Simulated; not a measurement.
**Carriers in Ga4Sb3As (ordered alloy, x = 0.75, cubic ordering, run in its primitive cell, cell built by hand)**

Aim: where do the bands of Ga4Sb3As (ordered alloy, x = 0.75, cubic ordering, run in its primitive cell, cell built by hand) have their extrema, how heavy are electrons and holes, and what Seebeck coefficient follows?

Calculated with an electronic-structure code; DFT r2SCAN, scalar-relativistic, plane waves, PAW; PAW set soft_1.

The structure was built from a prototype and need not be the compound's stable phase.

## Step 1: Starting point

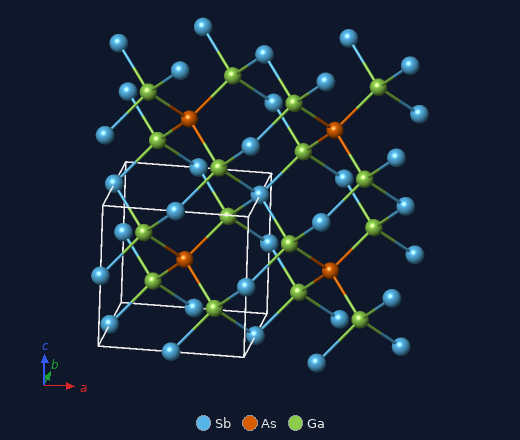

Start, viewed slightly off an axis; antimony blue, arsenic orange, gallium green. 2×1×2 cells are drawn. Some periodic images of atoms are drawn too.

Structure file:

```cif
data_structure
_symmetry_space_group_name_H-M 'P 1'
_symmetry_Int_Tables_number 1
_cell_length_a 5.9852
_cell_length_b 5.9852
_cell_length_c 5.9852
_cell_angle_alpha 90.000
_cell_angle_beta 90.000
_cell_angle_gamma 90.000
_cell_volume 214.41
loop_
_atom_site_label
_atom_site_type_symbol
_atom_site_fract_x
_atom_site_fract_y
_atom_site_fract_z
_atom_site_occupancy
Sb1 Sb 0.00000 0.00000 0.50000 1
Sb2 Sb 0.00000 0.50000 0.00000 1
Sb3 Sb 0.50000 0.00000 0.00000 1
As4 As 0.50000 0.50000 0.50000 1
Ga5 Ga 0.25000 0.25000 0.75000 1
Ga6 Ga 0.25000 0.75000 0.25000 1
Ga7 Ga 0.75000 0.25000 0.25000 1
Ga8 Ga 0.75000 0.75000 0.75000 1
```

## Step 2: A first look on a coarse mesh

A coarse mesh with broad smearing shows cheaply whether there is a gap and how far the cell is from rest. The later settings follow from it.

input.yaml

```yaml
crystal:
  lattice:
    - [5.98525, 0.0, 0.0]
    - [0.0, 5.98525, 0.0]
    - [0.0, 0.0, 5.98525]
  atoms:
    - { symbol: Sb, position: [0.0, 0.0, 0.5] }
    - { symbol: Sb, position: [0.0, 0.5, 0.0] }
    - { symbol: Sb, position: [0.5, 0.0, 0.0] }
    - { symbol: As, position: [0.5, 0.5, 0.5] }
    - { symbol: Ga, position: [0.25, 0.25, 0.75] }
    - { symbol: Ga, position: [0.25, 0.75, 0.25] }
    - { symbol: Ga, position: [0.75, 0.25, 0.25] }
    - { symbol: Ga, position: [0.75, 0.75, 0.75] }
kpoints:
  mp_grid: { grid: [4, 4, 4] }
hamiltonian:
  xc: r2scan
  pseudopotentials: { kind: paw, paw: { folder: soft_1 } }
scf:
  occupations: { method: gaussian, width: 0.1 }
output:
  forces: true
  stress: true
  eigenvalues: true
```

Run with:

```bash
> dft run input.yaml --threads 4 --pin off --max-ram 9216MiB --backend cpu --events-out ev --progress --plain --runs-dir out
```

Numbers of over 12 decimals in the logs are rounded to 6 here.

Output:

```text
Engine: dft, x86_64-unknown-linux-gnu
Pseudopotentials: kind: paw
Pseudopotential: Sb, paw, valence charge 15, recommended cutoff 500 eV (meta_gga), soft_1/Sb.paw
Pseudopotential: As, paw, valence charge 15, recommended cutoff 500 eV (meta_gga), soft_1/As.paw
Pseudopotential: Ga, paw, valence charge 13, recommended cutoff 500 eV (meta_gga), soft_1/Ga.paw
Functional definition: r2SCAN
  parameter k0 = 0.174
  parameter k1 = 0.065
  parameter a1 = 4.9479
  exchange = r2scan_x(k0 = k0, k1 = k1, a1 = a1)
  correlation = r2scan_c
Crystal: 8 atoms, lattice volume = 214.411 Å³
Basis set: ecut = 500 eV, 5449 PW (Γ), exchange–correlation on 180×180×180 points (64 copies of the dense FFT grid, shifted against one another)
Bands: 68, of which v1, the nominal top of the filled ones, is band 56 counted from 1 (55 counted from 0)
Symmetry: 24 space group operations
Space group: P-43m (ITA 215), of the structure as read, at distance tolerance 6.0e-5 Å
k-points: 10 of 64 (time reversal used)
Non-local potential: Sb, projectors of the file, l = 0: 2, l = 1: 2, l = 2: 2, l = 3: 1
Non-local potential: As, projectors of the file, l = 0: 2, l = 1: 2, l = 2: 3, l = 3: 1
Non-local potential: Ga, projectors of the file, l = 0: 2, l = 1: 2, l = 2: 3, l = 3: 1
PAW form: soft (Blöchl's): semilocal exchange-correlation on the pseudo side does not see the compensation charge
PAW frozen core: Sb, regenerated for the run's functional (the file was generated under x = pbe(κ = 0.804, μ = 0.219515), c = pbe(β = 0.066725))
PAW frozen core: As, regenerated for the run's functional (the file was generated under x = pbe(κ = 0.804, μ = 0.219515), c = pbe(β = 0.066725))
PAW frozen core: Ga, regenerated for the run's functional (the file was generated under x = pbe(κ = 0.804, μ = 0.219515), c = pbe(β = 0.066725))
PAW one-centre angular grid: Sb, 590 points (default); XC on 160 Gauss nodes
PAW one-centre angular grid: As, 590 points (default); XC on 160 Gauss nodes
PAW one-centre angular grid: Ga, 590 points (default); XC on 160 Gauss nodes
Initial density: superposition of atomic densities (chi_scale 0.1, normalization cell, long waves kept (reshape's long-wave potential 0.01 eV rms))
Initial wavefunctions: pseudopotential atomic-orbital guess
Functional: x = r2scan, c = r2scan; τ floored in thin density (d = 2e-4 eV/Å³)
iter 1 solved again at ethr=1.79e-3 eV; its pass at ethr=3.10e-3 eV (dr2=2.01e0 eV) is discarded
SCF iter   1: F=—  HF=-39525.012300 eV  |F-HF|=—  |Δ(HF+E_count)|=         —  Δρ=3.95e-2  dr2=1.99e0  dr2_τ=2.16e-2  ethr=1.79e-3  ⟨swp⟩=1.1  Hψ=3364  notcnv=0
preconditioner: auto → Resta (q_TF=auto, 2.448 Å⁻¹)  ε∞=3.0  [insulator: Δε(μ)=0.109 eV  Ē_g=15.057 eV  σ=0.100 eV  W_gap=0.52  n_scr=56 (ndim 8)  ℏωp=21.5 eV  f_vac=0.004  D(μ)=0.43/eV (n_scr^D=0)  ε∞_Penn≈3.0]
SCF iter   2: F=—  HF=-39525.128970 eV  |F-HF|=—  |Δ(HF+E_count)|=   1.17e-1  Δρ=2.20e-2  dr2=6.68e-1  dr2_τ=4.11e-3  ethr=1.78e-3  ⟨swp⟩=2.2  Hψ=800  notcnv=0
SCF iter   3: F=—  HF=-39525.202607 eV  |F-HF|=—  |Δ(HF+E_count)|=   7.36e-2  Δρ=4.64e-3  dr2=4.78e-2  dr2_τ=5.84e-4  ethr=5.96e-4  ⟨swp⟩=2.1  Hψ=1161  notcnv=0
SCF iter   4: F=—  HF=-39525.164136 eV  |F-HF|=—  |Δ(HF+E_count)|=   3.85e-2  Δρ=1.94e-3  dr2=6.97e-3  dr2_τ=5.86e-5  ethr=4.27e-5  ⟨swp⟩=2.0  Hψ=1363  notcnv=0  defer=8
SCF iter   5: F=—  HF=-39525.166653 eV  |F-HF|=—  |Δ(HF+E_count)|=   2.52e-3  Δρ=4.08e-4  dr2=5.31e-4  dr2_τ=8.70e-6  ethr=6.23e-6  ⟨swp⟩=2.0  Hψ=1032  notcnv=0  defer=8
SCF iter   6: F=—  HF=-39525.166709 eV  |F-HF|=—  |Δ(HF+E_count)|=   5.58e-5  Δρ=1.07e-4  dr2=1.50e-5  dr2_τ=3.59e-7  ethr=4.74e-7  ⟨swp⟩=2.0  Hψ=1032  notcnv=0  defer=8
SCF iter   7: F=—  HF=-39525.166710 eV  |F-HF|=—  |Δ(HF+E_count)|=   8.98e-7  Δρ=3.53e-5  dr2=3.25e-6  dr2_τ=5.99e-8  ethr=1.34e-8  ⟨swp⟩=2.0  Hψ=1233  notcnv=0  defer=8
SCF iter   8: F=—  HF=-39525.166708 eV  |F-HF|=—  |Δ(HF+E_count)|=   1.67e-6  Δρ=1.39e-5  dr2=2.95e-7  dr2_τ=3.25e-9  ethr=2.91e-9  ⟨swp⟩=2.1  Hψ=1229  notcnv=0  defer=8
SCF iter   9: F=-39525.166708 eV  HF=-39525.166708 eV  |F-HF|=5.54e-9  |Δ(HF+E_count)|=   8.17e-8  Δρ=1.95e-6  dr2=8.30e-9  dr2_τ=1.65e-10  ethr=8.93e-11  ⟨swp⟩=8.3  Hψ=3189  notcnv=0
SCF 1 converged in 9 iterations: F = -39525.166708 eV  dr2 = 8.30e-9
  greatest PAW one-centre occupation: 0.999 electrons in one spin orbital (limit 2), on the As atom at site 3 (counted from 0), in its partial waves of l = 2
SCF converged after 9 iterations
Free energy (F): -39525.166708 eV
Harris-Foulkes:  -39525.166708 eV  (|F-HF|=5.54e-9)
Internal energy: -39525.165765 eV  (E = F + TS)
E sigma→0 (E₀):  -39525.166236 eV
Entropy (-TS):   -0.000944 eV (-0.118 meV/atom)
Fermi energy:    7.911255 eV
--- Per-component energies (eV) ---
  E_band       = -1155.797508
  E_kinetic    = 1031.401476
  E_local      = -13785.934604  (includes V_loc(G=0)·N_el)
  E_nonlocal   = 415.494339
  E_hartree    = 7334.442216
  E_xc         = -565.432813
  E_vxc        = -591.095571  (∫ρ·V_xc dr)
  E_paw        = -23755.652857  (= ΣΔE_a)
  E_vpaw       = -2927.611252  (= ΣTr[D̂ρ^β])
  E_aug_tail   = 0.000279  (compensation charges beyond the density's cutoff)
  E_vtau       = 33.057581  (kinetic-family band-sum trace: ∫τ·v_τ [+ j·A + Jᵃ·Aᵃ] dr)
  E_ewald      = -10196.932316
  E_core_change = -2.551485  (= ΣΔE_core)
  E_smearing   = -0.000944  (= −TS)
  E_closure    = -0.000000  (closes the sum)
  Σ components = -39525.166708   (vs F -39525.166708, Δ=0.00e0)
--- Forces (eV/Å), atoms counted from 1 ---
  atom   1  Sb    -0.00000000     0.00000000     0.00000000
  atom   2  Sb    -0.00000000    -0.00000000    -0.00000000
  atom   3  Sb    -0.00000000     0.00000000    -0.00000000
  atom   4  As    -0.00000000     0.00000000     0.00000000
  atom   5  Ga     0.56036395     0.56036395    -0.56036395
  atom   6  Ga     0.56036395    -0.56036395     0.56036395
  atom   7  Ga    -0.56036395     0.56036395     0.56036395
  atom   8  Ga    -0.56036395    -0.56036395    -0.56036395
  max |Σ_I F_I| component: 2.22e-16 eV/Å
--- Stress (GPa, compression-positive) ---
        1.406534      -0.000000       0.000000
        0.000000       1.406534      -0.000000
        0.000000      -0.000000       1.406534
  P = ⅓ Tr σ = 1.4065 GPa (14.065 kbar)
--- Band table (eV; the first three rows and the last of 10) ---
  k-point 0: bands = [... 52 lower, 5.0555, 7.7845, 7.7845, 7.7845, 8.3063, 9.1025, 9.1025, 9.1025, ... 8 higher]
  k-point 1: bands = [... 52 lower, 5.3027, 5.8537, 7.0805, 7.0805, 8.9841, 9.7698, 9.9870, 10.1763, ... 8 higher]
  k-point 2: bands = [... 52 lower, 6.0065, 6.0065, 6.0532, 6.0532, 9.3764, 9.4402, 10.9052, 11.0177, ... 8 higher]
  k-point 9: bands = [... 52 lower, 6.6041, 6.6535, 6.6535, 6.6535, 7.9982, 8.8918, 8.8918, 8.8918, ... 8 higher]
```

It took 15 s on 4 threads of Intel Xeon at 2.50GHz (Skylake/Cascade Lake), shared host; peak memory 1 GiB; 50 s of CPU time.

Numbers from this step:

- free energy: -39525.1667 eV
- energy at zero smearing: -39525.1662 eV
- smearing term TS: 9.44e-4 eV
- pressure: 1.407 GPa
- energy per atom: -4940.6458 eV
- volume per atom: 26.80 Å³/atom
- VBM k: 0, 0, 0
- CBM k: -0.5, -0.5, -0.5
- gap on the ground-state mesh: 0.2137 eV
- direct gap on the ground-state mesh: 0.5219 eV

Force by atom:

| atom | x (eV/Å) | y (eV/Å) | z (eV/Å) | size |
| --- | --- | --- | --- | --- |
| Sb1 | 0.000 | 0.000 | 0.000 | 0.000 |
| Sb2 | 0.000 | 0.000 | 0.000 | 0.000 |
| Sb3 | 0.000 | 0.000 | 0.000 | 0.000 |
| As4 | 0.000 | 0.000 | 0.000 | 0.000 |
| Ga5 | 0.560 | 0.560 | -0.560 | 0.971 |
| Ga6 | 0.560 | -0.560 | 0.560 | 0.971 |
| Ga7 | -0.560 | 0.560 | 0.560 | 0.971 |
| Ga8 | -0.560 | -0.560 | -0.560 | 0.971 |

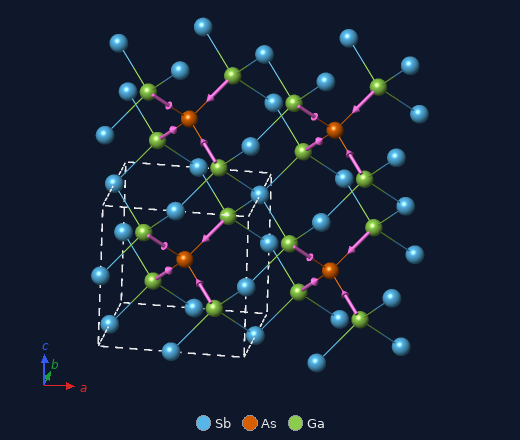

Force as arrows, the longest 0.971 eV/Å. 2×1×2 cells are drawn. Some periodic images of atoms are drawn too.

The cell starts compressed (1.4 GPa), and the mesh shows a gap of 0.21 eV.

[end of part 1 of 3]

[Launcher and loader lines and one remark on files are left out of these logs.]

[Logs are printed without paths, hosts, clocks, repeated set-up lines and the standing remarks that a program may print on its own settings, such as how far it seeks lower states.]

[Hosts, paths, dates, database ids (printed as entryN), source tags and the programs' standing remarks are cut or masked in the printed files.]
